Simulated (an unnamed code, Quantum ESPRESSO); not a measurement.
# NaTlCl2 (invented, CuAu-ordered zincblende type): band edges in two programs, part 4 of 5

How far can the band-edge numbers of NaTlCl2 (invented, CuAu-ordered zincblende type) be trusted? Compute them twice, with different programs.

Quantum ESPRESSO 7.5 and the unnamed code; DFT LDA, scalar-relativistic, plane waves, GBRV ultrasoft pseudopotentials (the session's first sound run).

So far. Step 4 (Effective masses, Quantum ESPRESSO): The refined gap is 2.909 eV, within a few meV of the value on the ground-state mesh. Spin–orbit coupling is left out, and with these heavy atoms it can move the edges and change the masses. Step 6 (Deformation potentials, Quantum ESPRESSO): One per cent more volume, by uniform scaling, moves the gap of 2.91 eV by +13 meV.

## (7) Zone-centre phonons and dielectric response, Quantum ESPRESSO

Polar scattering is set by the two dielectric constants and the longitudinal optical modes, which linear response at the zone centre gives.

This step: DFT LDA, scalar-relativistic, plane waves, GBRV ultrasoft pseudopotentials (Quantum ESPRESSO 7.5).

Input file ph.in:

```
phonons
&inputph
   prefix = 'x'
   outdir = './tmp'
   fildyn = 'g.dyn'
   tr2_ph = 1.0d-16
   epsil = .true.
/
0.000000000 0.000000000 0.000000000
```

Input file scf.in:

```
&control
   calculation = 'scf'
   prefix = 'x'
   outdir = './tmp'
   pseudo_dir = './pseudo'
   tprnfor = .true.
   tstress = .true.
/
&system
   ibrav = 0
   nat = 4
   ntyp = 3
   ecutwfc = 45.0
   ecutrho = 270.0
   occupations = 'fixed'
   nbnd = 20
/
&electrons
   conv_thr = 1.0d-12
   mixing_beta = 0.7
   electron_maxstep = 100
/
ATOMIC_SPECIES
 Na     22.9898  Na.upf
 Tl    204.3800  Tl.upf
 Cl     35.4500  Cl.upf
CELL_PARAMETERS angstrom
     4.550387703    0.000000000    0.000000000
     0.000000000    4.550387703    0.000000000
     0.000000000    0.000000000    6.443850544
ATOMIC_POSITIONS crystal
 Na     0.000000000   0.000000000   0.000000000
 Tl     0.500000000   0.500000000   0.500000000
 Cl     0.000000000   0.500000000   0.205896582
 Cl     0.500000000   0.000000000   0.794103418
K_POINTS automatic
 6 6 4 0 0 0
```

Launch:

```sh
OMP_NUM_THREADS=1 mpirun -n 4 ph.x -nk 4 -in ph.in > ph.out
```

Log:

```text
[banner, memory and clock lines left out]
Program PHONON v.7.5

     ./tmp/x.save/

     IMPORTANT: XC functional enforced from input :
     Exchange-correlation= PZ
                           (   1   1   0   0   0   0   0)
     Any further DFT definition will be discarded
     Please, verify this is what you really want

     G-vector sticks info

     negative rho (up, down):  7.511E-02 0.000E+00
     Reading collected, re-writing distributed wavefunctions in ./tmp/

     Number and degeneracy of irreps per q-point
       N         xq(1)         xq(2)         xq(3)   N irreps
       1   0.000000000   0.000000000   0.000000000       8
        1   1   1   1   2   2   2   2

     Calculation of q =    0.0000000   0.0000000   0.0000000

     phonons

     bravais-lattice index     =            0
     lattice parameter (alat)  =       8.5990  a.u.
     unit-cell volume          =     900.4070 (a.u.)^3
     number of atoms/cell      =            4
     number of atomic types    =            3
     kinetic-energy cut-off    =      45.0000  Ry
     charge density cut-off    =     270.0000  Ry
     convergence threshold     =      1.0E-16
     beta                      =       0.7000
     number of iterations used =            4
     Exchange-correlation= PZ
                           (   1   1   0   0   0   0   0)

     celldm(1)=    8.59899  celldm(2)=    0.00000  celldm(3)=    0.00000
     celldm(4)=    0.00000  celldm(5)=    0.00000  celldm(6)=    0.00000

     crystal axes: (cart. coord. in units of alat)
               a(1) = (  1.0000  0.0000  0.0000 )
               a(2) = (  0.0000  1.0000  0.0000 )
               a(3) = (  0.0000  0.0000  1.4161 )

     reciprocal axes: (cart. coord. in units 2 pi/alat)
               b(1) = (  1.0000  0.0000  0.0000 )
               b(2) = (  0.0000  1.0000  0.0000 )
               b(3) = (  0.0000  0.0000  0.7062 )

     Atoms inside the unit cell:

     Cartesian axes

     site n.  atom      mass           positions (alat units)
        1  Na     22.9898   tau(    1) = (    0.00000    0.00000    0.00000  )
        2  Tl    204.3800   tau(    2) = (    0.50000    0.50000    0.70806  )
        3  Cl     35.4500   tau(    3) = (    0.00000    0.50000    0.29157  )
        4  Cl     35.4500   tau(    4) = (    0.50000    0.00000    1.12454  )

     Computing dynamical matrix for
                    q = (   0.0000000   0.0000000   0.0000000 )

      9 Sym.Ops. (with q -> -q+G )

     G cutoff =  505.7065  (  67475 G-vectors)     FFT grid: ( 45, 45, 64)
     G cutoff =  337.1377  (  36629 G-vectors)  smooth grid: ( 40, 40, 54)
     number of k points=    30
                       cart. coord. in units 2pi/alat
        k(    1) = (   0.0000000   0.0000000   0.0000000), wk =   0.0138889
        k(    2) = (   0.0000000   0.0000000   0.1765399), wk =   0.0277778
        k(    3) = (   0.0000000   0.0000000  -0.3530799), wk =   0.0138889
        k(    4) = (   0.0000000   0.1666667   0.0000000), wk =   0.0555556
        k(    5) = (   0.0000000   0.1666667   0.1765399), wk =   0.1111111
        k(    6) = (   0.0000000   0.1666667  -0.3530799), wk =   0.0555556
        k(    7) = (   0.0000000   0.3333333   0.0000000), wk =   0.0555556
        k(    8) = (   0.0000000   0.3333333   0.1765399), wk =   0.1111111
        k(    9) = (   0.0000000   0.3333333  -0.3530799), wk =   0.0555556
        k(   10) = (   0.0000000  -0.5000000   0.0000000), wk =   0.0277778
        k(   11) = (   0.0000000  -0.5000000   0.1765399), wk =   0.0555556
        k(   12) = (   0.0000000  -0.5000000  -0.3530799), wk =   0.0277778
        k(   13) = (   0.1666667   0.1666667   0.0000000), wk =   0.0555556
        k(   14) = (   0.1666667   0.1666667   0.1765399), wk =   0.1111111
        k(   15) = (   0.1666667   0.1666667  -0.3530799), wk =   0.0555556
        k(   16) = (   0.1666667   0.3333333   0.0000000), wk =   0.1111111
[...]
k(   23) = (   0.3333333   0.3333333   0.1765399), wk =   0.1111111
        k(   24) = (   0.3333333   0.3333333  -0.3530799), wk =   0.0555556
        k(   25) = (   0.3333333  -0.5000000   0.0000000), wk =   0.0555556
        k(   26) = (   0.3333333  -0.5000000   0.1765399), wk =   0.1111111
        k(   27) = (   0.3333333  -0.5000000  -0.3530799), wk =   0.0555556
        k(   28) = (  -0.5000000  -0.5000000   0.0000000), wk =   0.0138889
        k(   29) = (  -0.5000000  -0.5000000   0.1765399), wk =   0.0277778
        k(   30) = (  -0.5000000  -0.5000000  -0.3530799), wk =   0.0138889

     PseudoPot. # 1 for Na read from file:
     ./pseudo/Na.upf
     Pseudo is Ultrasoft, Zval =  9.0
     Using radial grid of  819 points,  5 beta functions with:
                l(1) =   0
                l(2) =   0
                l(3) =   1
                l(4) =   1
                l(5) =   2
     Q(r) pseudized with  8 coefficients,  rinner =    1.250   1.250   1.250
                                                       1.250   1.250

     PseudoPot. # 2 for Tl read from file:
     ./pseudo/Tl.upf
     Pseudo is Ultrasoft + core correction, Zval = 13.0
     Using radial grid of  899 points,  6 beta functions with:
                l(1) =   0
                l(2) =   0
                l(3) =   1
                l(4) =   1
                l(5) =   2
                l(6) =   2
     Q(r) pseudized with  6 coefficients,  rinner =    1.100   1.100   1.100
                                                       1.100   1.100

     PseudoPot. # 3 for Cl read from file:
     ./pseudo/Cl.upf
     Pseudo is Ultrasoft + core correction, Zval =  7.0
     Using radial grid of  909 points,  6 beta functions with:
                l(1) =   0
                l(2) =   0
                l(3) =   1
                l(4) =   1
                l(5) =   2
                l(6) =   2
     Q(r) pseudized with  8 coefficients,  rinner =    1.300   1.300   1.300
                                                       1.300   1.300

     Mode symmetry, D_2d (-42m) point group:

     Electric field:
     Dielectric constant
     Born effective charges as d Force / d E

     Atomic displacements:
     There are    8 irreducible representations

     Representation     1      1 modes -  To be done

     Representation     2      1 modes -  To be done

     Representation     3      1 modes -  To be done

     Representation     4      1 modes -  To be done

     Representation     5      2 modes -  To be done

     Representation     6      2 modes -  To be done

     Representation     7      2 modes -  To be done

     Representation     8      2 modes -  To be done

     Alpha used in Ewald sum =   2.5000

     negative rho (up, down):  7.511E-02 0.000E+00

     Electric Fields Calculation

[...]
Ez  (        0.00000        0.00000       -1.33688 )
           atom    4  Cl    Mean Z*:       -1.23751
      Ex  (       -0.76116        0.00000        0.00000 )
      Ey  (        0.00000       -1.61448        0.00000 )
      Ez  (        0.00000        0.00000       -1.33688 )

          Effective charges Sum: Mean:       -0.00653
             -0.00655       -0.00000        0.00000
             -0.00000       -0.00655        0.00000
              0.00000        0.00000       -0.00648

          Effective charges (d Force / dE) in cartesian axis with asr applied:
           atom    1  Na    Mean Z*:        1.04477
      E*x (        1.00502        0.00000        0.00000 )
      E*y (        0.00000        1.00502        0.00000 )
      E*z (        0.00000        0.00000        1.12428 )
           atom    2  Tl    Mean Z*:        1.42698
      E*x (        1.36734       -0.00000        0.00000 )
      E*y (       -0.00000        1.36734        0.00000 )
      E*z (        0.00000        0.00000        1.54624 )
           atom    3  Cl    Mean Z*:       -1.23587
      E*x (       -1.61284       -0.00000        0.00000 )
      E*y (        0.00000       -0.75953        0.00000 )
      E*z (        0.00000        0.00000       -1.33526 )
           atom    4  Cl    Mean Z*:       -1.23587
      E*x (       -0.75953        0.00000        0.00000 )
      E*y (        0.00000       -1.61284        0.00000 )
      E*z (        0.00000        0.00000       -1.33526 )

     Representation #   1 mode #   1

     Self-consistent Calculation

      thresh= 1.000E-02 alpha_mix =  0.700 |ddv_scf|^2 =  4.993E-06

      thresh= 2.234E-04 alpha_mix =  0.700 |ddv_scf|^2 =  3.242E-06

      thresh= 1.801E-04 alpha_mix =  0.700 |ddv_scf|^2 =  6.181E-09

      thresh= 7.862E-06 alpha_mix =  0.700 |ddv_scf|^2 =  4.304E-10

      thresh= 2.075E-06 alpha_mix =  0.700 |ddv_scf|^2 =  2.200E-11

      thresh= 4.691E-07 alpha_mix =  0.700 |ddv_scf|^2 =  7.623E-13

      thresh= 8.731E-08 alpha_mix =  0.700 |ddv_scf|^2 =  1.799E-14

[...]
End of self-consistent calculation

     Convergence has been achieved

     Representation #   2 mode #   2

     Self-consistent Calculation

[...]
End of self-consistent calculation

     Convergence has been achieved

     Representation #   3 mode #   3

     Self-consistent Calculation

[...]
End of self-consistent calculation

     Convergence has been achieved

     Representation #   4 mode #   4

     Self-consistent Calculation

[...]
End of self-consistent calculation

     Convergence has been achieved

     Representation #   5 modes #   5   6

     Self-consistent Calculation

[...]
End of self-consistent calculation

     Convergence has been achieved

     Representation #   6 modes #   7   8

     Self-consistent Calculation

[...]
End of self-consistent calculation

     Convergence has been achieved

     Representation #   7 modes #   9  10

     Self-consistent Calculation

[...]
End of self-consistent calculation

     Convergence has been achieved

     Representation #   8 modes #  11  12

     Self-consistent Calculation

[...]
thresh= 8.398E-05 alpha_mix =  0.700 |ddv_scf|^2 =  3.909E-08

      thresh= 1.977E-05 alpha_mix =  0.700 |ddv_scf|^2 =  6.879E-09

      thresh= 8.294E-06 alpha_mix =  0.700 |ddv_scf|^2 =  9.114E-11

      thresh= 9.547E-07 alpha_mix =  0.700 |ddv_scf|^2 =  3.438E-12

      thresh= 1.854E-07 alpha_mix =  0.700 |ddv_scf|^2 =  3.663E-14

      thresh= 1.914E-08 alpha_mix =  0.700 |ddv_scf|^2 =  4.646E-15

      thresh= 6.816E-09 alpha_mix =  0.700 |ddv_scf|^2 =  3.058E-16

      thresh= 1.749E-09 alpha_mix =  0.700 |ddv_scf|^2 =  2.983E-18

     End of self-consistent calculation

     Convergence has been achieved

     Number of q in the star =    1
     List of q in the star:
          1   0.000000000   0.000000000   0.000000000

          Dielectric constant in cartesian axis

          (       2.871250089      -0.000000000       0.000000000 )
          (       0.000000000       2.871250089       0.000000000 )
          (       0.000000000       0.000000000       2.921259901 )

          Effective charges (d Force / dE) in cartesian axis without acoustic sum rule applied (asr)

           atom    1  Na    Mean Z*:        1.04314
      Ex  (        1.00338        0.00000        0.00000 )
      Ey  (        0.00000        1.00338        0.00000 )
      Ez  (        0.00000        0.00000        1.12266 )
           atom    2  Tl    Mean Z*:        1.42534
      Ex  (        1.36571       -0.00000        0.00000 )
      Ey  (       -0.00000        1.36571        0.00000 )
      Ez  (        0.00000        0.00000        1.54462 )
           atom    3  Cl    Mean Z*:       -1.23751
      Ex  (       -1.61448       -0.00000        0.00000 )
      Ey  (        0.00000       -0.76116        0.00000 )
      Ez  (        0.00000        0.00000       -1.33688 )
           atom    4  Cl    Mean Z*:       -1.23751
      Ex  (       -0.76116        0.00000        0.00000 )
      Ey  (        0.00000       -1.61448        0.00000 )
      Ez  (        0.00000        0.00000       -1.33688 )

          Effective charges Sum: Mean:       -0.00653
             -0.00655       -0.00000        0.00000
             -0.00000       -0.00655        0.00000
              0.00000        0.00000       -0.00648

          Effective charges (d Force / dE) in cartesian axis with asr applied:
           atom    1  Na    Mean Z*:        1.04477
      E*x (        1.00502        0.00000        0.00000 )
      E*y (        0.00000        1.00502        0.00000 )
      E*z (        0.00000        0.00000        1.12428 )
           atom    2  Tl    Mean Z*:        1.42698
      E*x (        1.36734       -0.00000        0.00000 )
      E*y (       -0.00000        1.36734        0.00000 )
      E*z (        0.00000        0.00000        1.54624 )
           atom    3  Cl    Mean Z*:       -1.23587
      E*x (       -1.61284       -0.00000        0.00000 )
      E*y (        0.00000       -0.75953        0.00000 )
      E*z (        0.00000        0.00000       -1.33526 )
           atom    4  Cl    Mean Z*:       -1.23587
      E*x (       -0.75953        0.00000        0.00000 )
      E*y (        0.00000       -1.61284        0.00000 )
      E*z (        0.00000        0.00000       -1.33526 )

     Diagonalizing the dynamical matrix

     q = (    0.000000000   0.000000000   0.000000000 )

 **************************************************************************
     freq (    1) =      -0.222447 [THz] =      -7.420040 [cm-1]
     freq (    2) =      -0.168117 [THz] =      -5.607769 [cm-1]
     freq (    3) =      -0.168117 [THz] =      -5.607769 [cm-1]
     freq (    4) =       0.890290 [THz] =      29.696867 [cm-1]
     freq (    5) =       0.890290 [THz] =      29.696867 [cm-1]
     freq (    6) =       3.394898 [THz] =     113.241620 [cm-1]
     freq (    7) =       3.540798 [THz] =     118.108320 [cm-1]
     freq (    8) =       3.540798 [THz] =     118.108320 [cm-1]
     freq (    9) =       4.794790 [THz] =     159.936964 [cm-1]
     freq (   10) =       5.384813 [THz] =     179.618039 [cm-1]
     freq (   11) =       6.498082 [THz] =     216.752673 [cm-1]
     freq (   12) =       6.498082 [THz] =     216.752673 [cm-1]
 **************************************************************************

     Mode symmetry, D_2d (-42m) point group:

     freq (   1-   1) =         -7.4  [cm-1]   --> B_2  X_3  W_2   I+R
     freq (   2-   3) =         -5.6  [cm-1]   --> E    X_5  W_3   I+R
     freq (   4-   5) =         29.7  [cm-1]   --> E    X_5  W_3   I+R
     freq (   6-   6) =        113.2  [cm-1]   --> B_2  X_3  W_2   I+R
     freq (   7-   8) =        118.1  [cm-1]   --> E    X_5  W_3   I+R
     freq (   9-   9) =        159.9  [cm-1]   --> A_1  X_1  W_1   R
     freq (  10-  10) =        179.6  [cm-1]   --> B_2  X_3  W_2   I+R
     freq (  11-  12) =        216.8  [cm-1]   --> E    X_5  W_3   I+R
```

ε∞:

```
2.87 0.00 0.00
0.00 2.87 0.00
0.00 0.00 2.92
```

Born charge (rows field, columns displacement), before the sum rule (e), principal values of the symmetric part by kind of site:

| atom | atoms with these values | low | middle | high | mean |
| --- | --- | --- | --- | --- | --- |
| Na1 | 1 | 1.00 | 1.00 | 1.12 | 1.04 |
| Tl2 | 1 | 1.37 | 1.37 | 1.54 | 1.43 |
| Cl3 | 2 | -1.61 | -1.34 | -0.76 | -1.24 |

In full for Cl3:

```
-1.61  0.00  0.00
 0.00 -0.76  0.00
 0.00  0.00 -1.34
```

Normalised displacements of the dynamical-matrix file; no sum rule. Modes at Γ, with each element's share of the kinetic energy (negative means imaginary):

| mode | frequency (cm⁻¹) | symmetry | Na % | Tl % | Cl % |
| --- | --- | --- | --- | --- | --- |
| 1 | -7.4 | B_2 X_3 W_2 I+R | 8 | 68 | 24 |
| 2 | -5.6 | E X_5 W_3 I+R | 9 | 66 | 25 |
| 3 | -5.6 | E X_5 W_3 I+R | 9 | 66 | 25 |
| 4 | 29.7 | E X_5 W_3 I+R | 30 | 17 | 53 |
| 5 | 29.7 | E X_5 W_3 I+R | 30 | 17 | 53 |
| 6 | 113.2 | B_2 X_3 W_2 I+R | 15 | 32 | 54 |
| 7 | 118.1 | E X_5 W_3 I+R | 0 | 17 | 83 |
| 8 | 118.1 | E X_5 W_3 I+R | 0 | 17 | 83 |
| 9 | 159.9 | A_1 X_1 W_1 R | 0 | 0 | 100 |
| 10 | 179.6 | B_2 X_3 W_2 I+R | 78 | 0 | 22 |
| 11 | 216.8 | E X_5 W_3 I+R | 61 | 0 | 39 |
| 12 | 216.8 | E X_5 W_3 I+R | 61 | 0 | 39 |

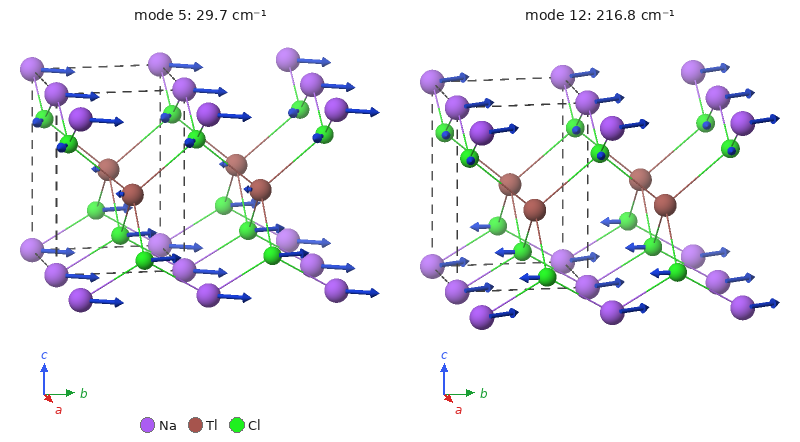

Displacement patterns of modes 5 and 12 at Γ; arrows are exaggerated. 2×2×1 cells are drawn. Some periodic images of atoms are drawn too.

(Continued in part 5 of 5.)

[Launcher and loader lines and one remark on files are left out of these logs.]

[Logs are printed without paths, hosts, clocks, repeated set-up lines and the standing remarks that a program may print on its own settings, such as how far it seeks lower states.]

[Hosts, paths, dates, database ids (printed as entryN), source tags and the programs' standing remarks are cut or masked in the printed files.]
